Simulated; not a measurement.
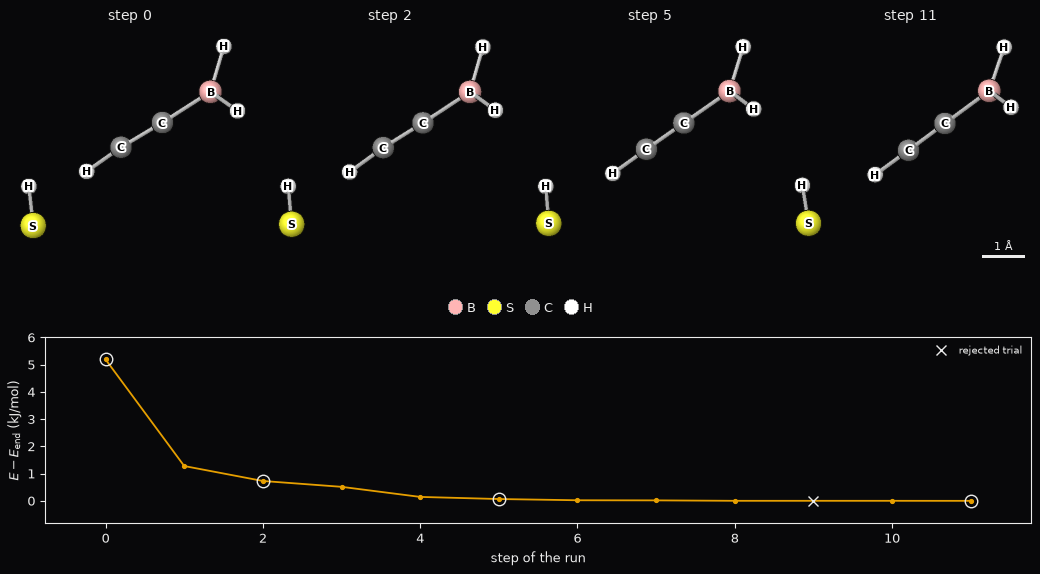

Frames of a relaxation of C2H4BS (charge −1), marked on the history of the run. The picture is a ball-and-stick view, seen from a free direction.



Method: RKS PBE0-D4/def2-TZVPD.

Input file:
```yaml
crystal:
  periodic: [false, false, false]
  atoms:
    - {symbol: B, position_ang: [-0.268026, 2.009433, 1.173507]}
    - {symbol: S, position_ang: [0.437596, -2.918766, -2.214749]}
    - {symbol: C, position_ang: [0.337069, -0.285590, -0.185715]}
    - {symbol: C, position_ang: [0.039896, 0.762898, 0.415971]}
    - {symbol: H, position_ang: [-0.995163, 1.988042, 2.153419]}
    - {symbol: H, position_ang: [0.205777, 3.084487, 0.841148]}
    - {symbol: H, position_ang: [-0.472317, -3.593981, -1.452419]}
    - {symbol: H, position_ang: [0.500317, -1.219315, -0.793083]}
basis:
  gaussian: {orbitals: def2-TZVPD}
total_charge: -1
hamiltonian: {xc: pbe0, dispersion: d4}
relax: {f_tol: 0.005, max_steps: 200}
```

Command:
```bash
dft run in.yaml --threads 2 --pin off --events-out ev --progress --plain --max-ram 4352MiB
```

Question: Describe the path.

Answer: After 10 accepted moves (11 points after the start) the energy has fallen by 5.19 kJ/mol. The largest force component goes from 1.6 to 0.0037 eV/Å. The line search rejected the trial step at point 9 of the run, counted from 0. The forces were under the threshold at step 8 (counted from 0), but the run went on from there. The largest move after the best rigid fit is that of H8, 0.27 Å. By element the largest moves are H 0.27 Å, C 0.24 Å, S 0.15 Å, B 0.06 Å. Among the contacts that change: C3–C4 1.245 → 1.220 Å, S2–H7 1.366 → 1.345 Å, B1–H5 1.220 → 1.201 Å, C3–H8 1.126 → 1.113 Å. Among the angles between lasting bonds that change: C4–C3–H8 173.7° → 179.7°, B1–C4–C3 177.6° → 179.9°. Cost: 93 s on 2 threads of Arm Neoverse N1, on a shared host. From step 0 to 2: H8 moves most (0.08 Å), energy −4.46 kJ/mol. From step 2 to 5: C and H atoms move most (0.11 Å), energy −0.66 kJ/mol. From step 5 to 11: H atoms move most (0.10 Å), energy −0.07 kJ/mol.

```
step  E − E(0), kJ/mol  largest force component, eV/Å      note
   0              0.00                         1.5871          
   1             -3.91                         0.1871          
   2             -4.46                         0.3698          
   3             -4.68                         0.1938          
   4             -5.05                         0.0155          
   5             -5.13                         0.0069          
   6             -5.17                         0.0414          
   7             -5.18                         0.0612          
   8             -5.19                         0.0022          
   9             -5.19                         0.0300  rejected
  10             -5.19                         0.0092          
  11             -5.19                         0.0037
```

Limits of the set-up: the start holds two separate molecules, 2.2 Å apart at their closest, whose relative position is a soft coordinate.
